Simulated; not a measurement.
# Density of states of glassy 58ZnO-42GeO₂ (mol %)

Glassy 58ZnO-42GeO₂ (mol %). The cell has 104 atoms. It was melted and quenched with a classical force field, then relaxed with the functional used here. An r²SCAN calculation by the program (a plane-wave cutoff of 500 eV and the Γ point alone). The curves show what each element contributes.

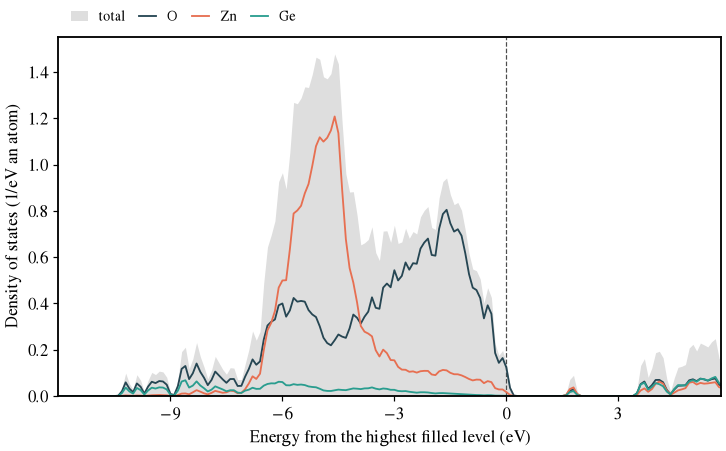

Filled and empty levels are 1.8 eV apart. Only the Γ point was run; other k-points may narrow this a little. The uppermost 1.5 eV of filled states are mostly O p (about 85 %). Above the gap the curves fall short of the total, since atomic orbitals describe the empty states only in part. The lone peak at 1.8 eV is a single level: the Γ point catches only the bottom of that band, and more k-points would fill the empty stretch above it. Gaps from r²SCAN are as a rule too small. This cell is one sample of the disorder; single levels at the edges of the gap, and with them its width, differ from sample to sample.

Run time: 1.8 min on 4 threads of Arm Neoverse V1, shared host (SCF and DOS, r2SCAN, Zn25Ge18O61, 104 atoms, k-mesh 1×1×1, cutoff 500 eV).
